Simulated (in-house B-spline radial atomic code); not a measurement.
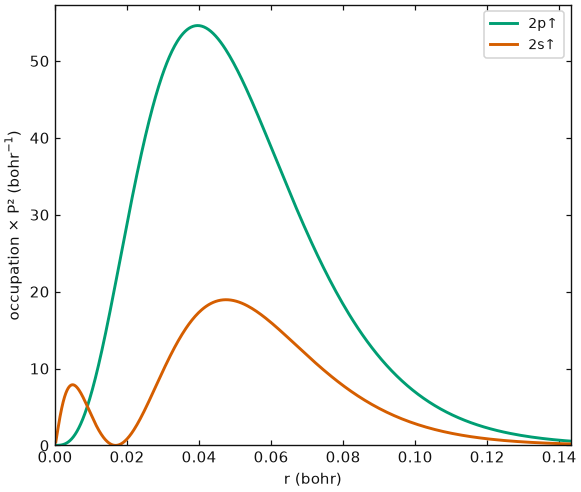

System: the U⁸⁴⁺ ion, configuration [He] 2s2 2p4 (high spin). Theory: scalar-relativistic (spin-free one-electron X2C) PBEsol, spin-polarised, spherical fractional occupations, Fermi nucleus, basis-set limit (computed with an in-house B-spline radial code). Radial functions and radii carry no picture-change correction.

The plot shows the radial probability densities P² of 2p up and 2s up, each times its occupation.

### Read the plot.

2p up: outer maximum at 0.0396 bohr, ⟨r⟩ = 0.0510 bohr, 0 nodes, eigenvalue −27.14 keV; 2s up: outer maximum at 0.0475 bohr, ⟨r⟩ = 0.0551 bohr, 1 node, eigenvalue −30.54 keV.

Run time: the calculation behind this took 0.14 s of wall time on one thread (processor not recorded).
